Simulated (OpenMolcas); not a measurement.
# A workflow on GeSiH3ClO (SMILES [SiH3][O][Ge][Cl])

We compute a single-point energy (HF/ANO-R0), then a single-point energy (CASSCF(2,2)/ANO-R1), then an energy scan (CASPT2(2,2)/ANO-R1), then an energy scan (SC-NEVPT2(2,2)/ANO-R1), then an energy scan (MC-PDFT[tPBE](2,2)/ANO-R1) of GeSiH3ClO. 

The results are computed with OpenMolcas 26.06.

**1. The structure to begin with**

The species is GeSiH3ClO (7 atoms), meant as a singlet with charge 0. SMILES: `[SiH3][O][Ge][Cl]`. The coordinates come from a PBE0-D4/def2-TZVP relaxation. This is one conformer, not always the lowest.

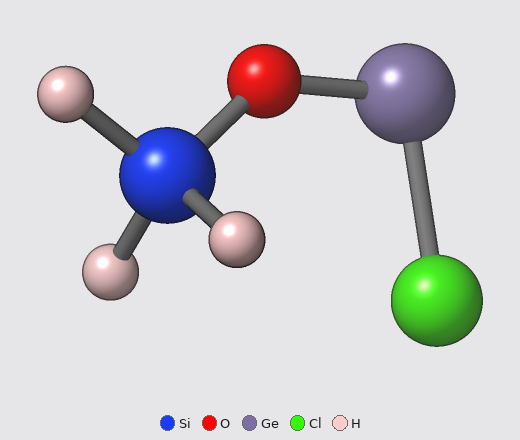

The structure, seen from a chosen angle (silicon blue, oxygen red, germanium purple, chlorine green, hydrogen pink).

**2. The energy at HF/ANO-R0 (sfX2C) (run 1)**

geom.xyz

```xyz
7

Si     0.184400     0.664200    -0.614200
O      0.434500    -0.959500    -0.413800
Ge     0.076600    -2.215900     0.776900
Cl    -0.991800    -0.995100     2.277600
H      0.795900     1.045400    -1.911300
H     -1.268900     0.965100    -0.643300
H      0.830700     1.427800     0.482400
```

step1.inp

```
* ClGeH3OSi Hartree-Fock
&GATEWAY
Coord
geom.xyz
Basis
ANO-R0
Group
NoSym
&SEWARD
&SCF
PrOrbitals
0
&LOCALISATION
Occupied
Freeze
Pipek-Mezey
&LOCALISATION
FileOrb
$Project.LocOrb
Virtual
Pipek-Mezey
```

The run is started by

```bash
export MOLCAS_MEM=1860
pymolcas step1.inp > step1.log
```

Standard output, cut to the lines that bear on the results:

```text
--- Start Module: gateway ---
[...]
--- Stop Module: gateway /rc=_RC_ALL_IS_WELL_ ---
[...]
      Basis functions           44
[...]
       Convergence after  11 Iterations
[...]
::    Total SCF energy                              -2923.8124974120
[...]
      Total spin, S                                     0.0000000000
[...]
      Total electronic charge=   74.000000
      Total            charge=   -0.000000
[...]
      Dipole Moment (debye):
      Origin of the operator (angstrom)=   -0.1062   -1.2310    0.7132
                   X=  9.0799E-01               Y= -2.4126E+00               Z= -7.0703E-01           Total=  2.6730E+00
      Quadrupole Moment (debye*angstrom):
[...]
--- Start Module: localisation ---
[...]
--- Stop Module: localisation /rc=_RC_ALL_IS_WELL_ ---
--- Start Module: localisation ---
[...]
--- Stop Module: localisation /rc=_RC_ALL_IS_WELL_ ---
[...]
```

Wall time 3.6 s (1 thread of Intel Xeon 6975P-C (Granite Rapids), shared host); peak memory 0.42 GiB.

**3. The energy at CASSCF(2,2)/ANO-R1 (sfX2C, RICD fitting) (run 2)**

geom.xyz is that of step 2.

step2.inp

```
>>> EXPORT MOLCAS_PRINT=2
&GATEWAY
COORD=geom.xyz
BASIS=ANO-R0
GROUP=NoSym
&SEWARD
&RASSCF
FILEORB=$CurrDir/step1.LocOrb
ALTER=2
1 34 37
1 38 41
SPIN=1
NACTEL=2 0 0
INACTIVE=36
RAS2=2
ORBLISTING=Nothing
>>> COPY $Project.RunFile RUNFIL1
>>> COPY $Project.RasOrb INPORB
&GATEWAY
COORD=geom.xyz
BASIS=ANO-R1
GROUP=NoSym
RICD
&SEWARD
>>> COPY $Project.RunFile RUNFIL2
&EXPBAS
&RASSCF
FILEORB=$Project.ExpOrb
SPIN=1
NACTEL=2 0 0
INACTIVE=36
RAS2=2
ORBLISTING=Nothing
ORBAPPEAR=Compact
```

The run is started by

```bash
export MOLCAS_MEM=1860
pymolcas step2.inp > step2.log
```

Standard output, cut to the lines that bear on the results:

```text
--- Start Module: gateway ---
[...]
      Basis functions           44
[...]
      Number of active orbitals                  2
[...]
      Spin quantum number                      0.0
[...]
      Active orbitals                            2
[...]
      Number of CSFs                             3
[...]
      Number of root(s) required                 1
[...]
      Convergence after 10 iterations
[...]
      printout of CI-coefficients larger than  0.05 for root  1
      energy=   -2923.819281
      conf/sym  11     Coeff  Weight
             1  20   0.99610 0.99221
             3  02  -0.08824 0.00779
      Natural orbitals and occupation numbers for root  1
      sym 1:   1.984427   0.015573
      ************************************************************************************************************************
      *                                                    Final results                                                     *
[...]
::    RASSCF root number  1 Total energy:  -2923.81928070
[...]
      Basis functions          104
[...]
      Convergence after 13 iterations
[...]
::    RASSCF root number  1 Total energy:  -2924.43893391
[...]
      Total electronic charge=   74.000000
      Total            charge=   -0.000000
[...]
```

Wall time 14 s (1 thread of Intel Xeon 6975P-C (Granite Rapids), shared host); peak memory 0.41 GiB.

**4. An energy scan at CASPT2(2,2)/ANO-R1 (sfX2C, RICD fitting, ipea shift 0.25 Eh, pt2 variant SS) (run 3)**

step3.input

```
>>> COPY $CurrDir/step2.RasOrb $Project.RasOrb
>>> ForEach K in (1, 2, 3, 4, 5, 6, 7, 8, 9)

&GATEWAY
 Coord=$CurrDir/point$K.xyz
 Basis=ANO-R1
 Group=NoSym
 RICD

&SEWARD

&RASSCF
 FileOrb=$Project.RasOrb
 Spin=1
 Nactel=2 0 0
 Inactive=36
 Ras2=2
 OrbListing=Nothing
 OrbAppear=Compact

&CASPT2
 Imaginary=0.2
 Frozen=20
>>> EndDo
```

The run is started by

```bash
export MOLCAS_MEM=1860
pymolcas step3.input > step3.log
```

Standard output:

```text
--- Start Module: gateway ---

                                              &GATEWAY

                       available to each process: 1.9 GB of memory, 1 thread

++    Symmetry information:
      ---------------------

                    Character Table for C1

                             E
                    a        1  x, y, xy, Rz, z, xz, Ry, yz, Rx, I
--

++    Basis set information:
      ----------------------

      Basis set label: SI.ANO-R...4S3P1D.

      Electronic valence basis set:
      ------------------
      Associated Effective Charge  14.000000 au
      Associated Actual Charge     14.000000 au
      Nuclear Model: Finite nucleus - Gaussian distribution
        Gaussian exponent, Xi/bohr**(-2):  4.34677E+08

      Shell  nPrim  nBasis  Cartesian Spherical Contaminant
         s      16       4        X
         p      11       3        X
         d       7       1                 X

      Basis set label: O.ANO-R...3S2P1D.

      Electronic valence basis set:
      ------------------
      Associated Effective Charge   8.000000 au
      Associated Actual Charge      8.000000 au
      Nuclear Model: Finite nucleus - Gaussian distribution
        Gaussian exponent, Xi/bohr**(-2):  5.86314E+08

      Shell  nPrim  nBasis  Cartesian Spherical Contaminant
         s      13       3        X
         p       8       2        X
         d       4       1                 X

      Basis set label: GE.ANO-R...5S4P3D1F.

      Electronic valence basis set:
      ------------------
      Associated Effective Charge  32.000000 au
      Associated Actual Charge     32.000000 au
      Nuclear Model: Finite nucleus - Gaussian distribution
        Gaussian exponent, Xi/bohr**(-2):  2.52356E+08

      Shell  nPrim  nBasis  Cartesian Spherical Contaminant
         s      20       5        X
         p      15       4        X
         d       9       3                 X
         f       6       1                 X

      Basis set label: CL.ANO-R...4S3P1D.

      Electronic valence basis set:
      ------------------
      Associated Effective Charge  17.000000 au
      Associated Actual Charge     17.000000 au
      Nuclear Model: Finite nucleus - Gaussian distribution
        Gaussian exponent, Xi/bohr**(-2):  3.84638E+08

      Shell  nPrim  nBasis  Cartesian Spherical Contaminant
         s      17       4        X
         p      11       3        X
         d       7       1                 X

      Basis set label: H.ANO-R...2S1P.

      Electronic valence basis set:
      ------------------
      Associated Effective Charge   1.000000 au
      Associated Actual Charge      1.000000 au
      Nuclear Model: Finite nucleus - Gaussian distribution
        Gaussian exponent, Xi/bohr**(-2):  2.12482E+09

      Shell  nPrim  nBasis  Cartesian Spherical Contaminant
         s       7       2        X
         p       4       1        X
--

++    Molecular structure info:
      -------------------------

                    ************************************************
                    **** Cartesian Coordinates / bohr, angstrom ****
                    ************************************************

     Center  Label                x              y              z                     x              y              z
        1      SI1              0.464362       1.327404      -1.406506              0.245730       0.702432      -0.744291
        2      O2               0.936983      -1.740944      -1.027805              0.495830      -0.921268      -0.543891
        3      GE3              0.260650      -4.115196       1.222292              0.137930      -2.177668       0.646809
        4      CL4             -1.758333      -1.808218       4.058204             -0.930470      -0.956868       2.147509
        5      H5               1.504033       1.975520      -3.611834              0.795900       1.045400      -1.911300
        6      H6              -2.281977       1.896023      -1.461497             -1.207570       1.003332      -0.773391
        7      H7               1.685692       2.770399       0.665768              0.892030       1.466032       0.352309

                    ***************************************
                    *    InterNuclear Distances / bohr    *
                    ***************************************

               1 SI1           2 O2            3 GE3           4 CL4           5 H5            6 H6
    1 SI1      0.000000
    2 O2       3.127546        0.000000
    3 GE3      6.047642        3.340275        0.000000
    4 CL4      6.680985        5.756452        4.176223        0.000000
    5 H5       2.522784        4.561891        7.874744        9.153643        0.000000
    6 H6       2.805125        4.876199        7.057083        6.668036        4.354783        0.000000
    7 H7       2.805031        4.876574        7.053502        6.658354        4.354619        4.586086

               7 H7
    7 H7       0.000000

                    *******************************************
                    *    InterNuclear Distances / angstrom    *
                    *******************************************

[... 161 lines left out ...]
      Convergence after 10 iterations
[... 12 lines left out ...]
      conf/sym  11     Coeff  Weight
[... 14 lines left out ...]
      RASSCF energy for state  1                  -2924.42857060
[... 42 lines left out ...]
      Dipole Moment (debye):
[... 127 lines left out ...]
      Imaginary shift                            0.20
[... 50 lines left out ...]
      Total energy:           -2925.3027299483
[... 310 lines left out ...]
                                         RASSCF iterations: Energy and convergence statistics
[... 22 lines left out ...]
      energy=   -2924.438935
[... 11 lines left out ...]
++    Final optimization conditions:
[... 17 lines left out ...]
      Von Neumann Entropy (Root   1) =  0.07349
[... 114 lines left out ...]
 ###    WARNING: User changed nr of frozen orbitals.                         ###
[... 88 lines left out ...]
      Reference energy:       -2924.4389351506
[... 243 lines left out ...]
      Nuclear repulsion energy =  415.84268445
[... 90 lines left out ...]
      printout of CI-coefficients larger than  0.05 for root  1
[... 9 lines left out ...]
      *                                                    Final results                                                     *
[... 19 lines left out ...]
::    RASSCF root number  1 Total energy:  -2924.43396597
[... 103 lines left out ...]
      Spin density orbitals for root   1 are written to the SPDORB.1 file
[... 98 lines left out ...]
  FINAL CASPT2 RESULT:
[... 30 lines left out ...]
::    CASPT2 Root  1     Total energy:  -2925.30607887
[... 302 lines left out ...]
      Note: transformation to natural orbitals
[... 8 lines left out ...]
      Natural orbitals and occupation numbers for root  1
[... 20 lines left out ...]
      Final state energy(ies):
[... 104 lines left out ...]
      Natural orbitals for root   1 are written to the RASORB.1 file
[... 72 lines left out ...]
 Compute H0 matrices for state    1
[... 33 lines left out ...]
      Reference weight:           0.81956
[... 317 lines left out ...]
      Convergence after 10 iterations
[... 12 lines left out ...]
      conf/sym  11     Coeff  Weight
[... 14 lines left out ...]
      RASSCF energy for state  1                  -2924.38043326
[... 42 lines left out ...]
      Dipole Moment (debye):
[... 126 lines left out ...]
      Imaginary shift                            0.20
[... 49 lines left out ...]
      Total energy:           -2925.2496170476
[... 308 lines left out ...]
                                         RASSCF iterations: Energy and convergence statistics
[... 22 lines left out ...]
      energy=   -2924.344820
[... 11 lines left out ...]
++    Final optimization conditions:
[... 17 lines left out ...]
      Von Neumann Entropy (Root   1) =  0.43802
[... 113 lines left out ...]
 ###    WARNING: User changed nr of frozen orbitals.                         ###
[... 86 lines left out ...]
      Reference energy:       -2924.3448200268
[... 243 lines left out ...]
      Nuclear repulsion energy =  412.02580182
[... 90 lines left out ...]
      printout of CI-coefficients larger than  0.05 for root  1
[... 9 lines left out ...]
      *                                                    Final results                                                     *
[... 19 lines left out ...]
::    RASSCF root number  1 Total energy:  -2924.31713508
[... 102 lines left out ...]
      Spin density orbitals for root   1 are written to the SPDORB.1 file
[... 96 lines left out ...]
  FINAL CASPT2 RESULT:
[... 30 lines left out ...]
::    CASPT2 Root  1     Total energy:  -2925.18305934
[... 302 lines left out ...]
      Note: transformation to natural orbitals
[... 8 lines left out ...]
      Natural orbitals and occupation numbers for root  1
[... 20 lines left out ...]
      Final state energy(ies):
[... 104 lines left out ...]
      Natural orbitals for root   1 are written to the RASORB.1 file
[... 72 lines left out ...]
 Compute H0 matrices for state    1
[... 32 lines left out ...]
      Reference weight:           0.82029
[... 317 lines left out ...]
      Convergence after  9 iterations
[... 12 lines left out ...]
      conf/sym  11     Coeff  Weight
[... 14 lines left out ...]
      RASSCF energy for state  1                  -2924.29662728
[... 42 lines left out ...]
      Dipole Moment (debye):
[... 53 lines left out ...]
      NBO located      1.000 non-bonded electrons on atom GE3
      NBO located      1.000 non-bonded electrons on atom GE3
      NBO located      1.000 non-bonded electrons on atom GE3
      NBO located      1.000 non-bonded electrons on atom GE3
      NBO located      1.000 non-bonded electrons on atom GE3
      NBO located      1.000 non-bonded electrons on atom GE3
      NBO located      1.000 non-bonded electrons on atom GE3
      NBO located      0.999 non-bonded electrons on atom CL4
      NBO located      1.000 non-bonded electrons on atom CL4
      NBO located      1.000 non-bonded electrons on atom CL4
      NBO located      1.000 non-bonded electrons on atom CL4
      NBO located      1.000 non-bonded electrons on atom CL4
      The remaining    9.663 electrons are to be considered as diffuse
--

--

      Average orbitals are written to the RASORB file
      Natural orbitals for root   1 are written to the RASORB.1 file
      Spin density orbitals for root   1 are written to the SPDORB.1 file

--- Stop Module: rasscf /rc=_RC_ALL_IS_WELL_ ---
--- Module rasscf spent 3 seconds ---

--- Start Module: caspt2 ---

                                              &CASPT2

                       available to each process: 1.9 GB of memory, 1 thread

 ###############################################################################
 ###    WARNING: User changed nr of frozen orbitals.                         ###
 ###############################################################################

++    Wave function specifications:
      -----------------------------

      Number of closed shell electrons          32
      Number of electrons in active shells       2
      Max number of holes in RAS1 space          0
      Max number of electrons in RAS3 space      0
      Number of inactive orbitals               16
      Number of active orbitals                  2
      Number of secondary orbitals              66
      Spin quantum number                      0.0
      State symmetry                             1
      Number of CSFs                             3
      Number of CASSCF root(s) available         1
      CASPT2 state passed to geometry opt.       1
      A file JOBMIX will be created
      This is a CASSCF or RASSCF reference function
--

++    Orbital specifications:
      -----------------------

      Symmetry species                           1
                                                 a
      Frozen orbitals                           20
      Inactive orbitals                         16
      Active orbitals                            2
      Secondary orbitals                        66
      Deleted orbitals                           0
      Number of basis functions                104
--

++    CASPT2 specifications:
      ----------------------

      Type of calculation                        SS-CASPT2
      Fock operator                              state-specific
      IPEA shift                                 0.25
      Real shift                                 0.00
      Imaginary shift                            0.20
      The input orbitals will be transformed to quasi-canonical
--

--------------------------------------------------------------------------------
 Estimated memory requirements:
  POLY3 :                   250070
  RHS:                      879616
  SIGMA :                   851392
  PRPCTL:                        0
 Available workspace:    232484478

++ CASPT2 computation for group   1

********************************************************************************
 Multi-State initialization phase begins for group   1
--------------------------------------------------------------------------------
********************************************************************************
 Compute H0 matrices for state    1
--------------------------------------------------------------------------------
--------------------------------------------------------------------------------
 H0 matrices have been computed.

********************************************************************************
  CASPT2 EQUATION SOLUTION
--------------------------------------------------------------------------------

  Total nr of CASPT2 parameters:
   Before reduction:      749690
   After  reduction:      738015

 Variance of |WF0>:       6.3865467764

 The contributions to the second order correlation energy in atomic units.
-----------------------------------------------------------------------------------------------------------------------------
  IT.      VJTU        VJTI        ATVX        AIVX        VJAI        BVAT        BJAT        BJAI        TOTAL       RNORM
-----------------------------------------------------------------------------------------------------------------------------
   1     0.000000   -0.000015   -0.000000   -0.001973   -0.007516   -0.000063   -0.016905   -0.833588   -0.860059    0.000733
   2     0.000000   -0.000015   -0.000000   -0.001992   -0.007519   -0.000063   -0.016910   -0.833597   -0.860096    0.000081
   3     0.000000   -0.000015   -0.000000   -0.001992   -0.007518   -0.000063   -0.016909   -0.833595   -0.860093    0.000007
-----------------------------------------------------------------------------------------------------------------------------

  FINAL CASPT2 RESULT:

      Reference energy:       -2924.2966272755
      E2 (Non-variational):      -0.8600923073
      Shift correction:          -0.0035891001
      E2 (Variational):          -0.8636814074
      Total energy:           -2925.1603086830
      Residual norm:              0.0000008627
      Reference weight:           0.82075

      Contributions to the CASPT2 correlation energy
      Active & Virtual Only:         -0.0000630620
      One Inactive Excited:          -0.0189010126
      Two Inactive Excited:          -0.8411282326

++ Denominators, etc.
--------------------------------------------------------------------------------------------------------------
 Report on small energy denominators, large coefficients, and large energy contributions.
CASE  SYMM ACTIVE-MIX  NON-ACTIVE INDICES          DENOMINATOR     RHS VALUE       COEFFICIENT     CONTRIBUTION
VJTU     1  Mu1.0001  In1.036                       0.29659139      0.00000012      0.00030260      0.00000000
ATVX     1  Mu1.0001  Se1.039                       0.23725170      0.00000000     -0.00000093     -0.00000000
ATVX     1  Mu1.0001  Se1.040                       0.29203425     -0.00000019      0.00010320     -0.00000000
[... 8 lines of this table left out ...]
BJAIM    1  Se1.060 In1.034 Se1.060 In1.035         2.47152250      0.08153555     -0.03277516     -0.00267234
--

   (Skipping property calculation,
    use PROP keyword to activate)
--

  Total CASPT2 energies:
::    CASPT2 Root  1     Total energy:  -2925.16030868

  A NEW JOBIPH FILE NAMED 'JOBMIX' IS PREPARED.
********************************************************************************
--- Stop Module: caspt2 /rc=_RC_ALL_IS_WELL_ ---
--- Module caspt2 spent 1 second ---

>>> END FOREACH

.##################.
.# Happy landing! #.
.##################.

    Timing: Wall=99.21 User=91.23 System=7.81
```

Wall time 100 s (1 thread of Intel Xeon 6975P-C (Granite Rapids), shared host); peak memory 0.16 GiB.

The scan, from its lowest point:

```csv
H5–Si1 (Å),energy (kJ/mol)
1.335,24.3
1.484,0.0
1.632,15.5
1.855,72.6
2.152,163.8
2.522,261.7
2.968,338.5
3.561,383.2
4.451,398.3
```

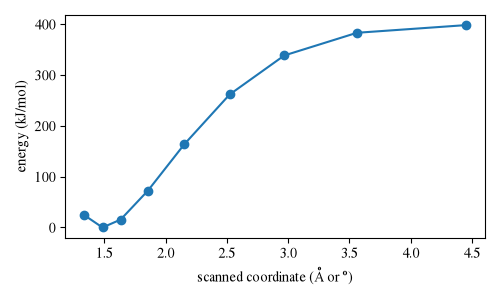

Energy along the scan.

[end of part 1 of 3]
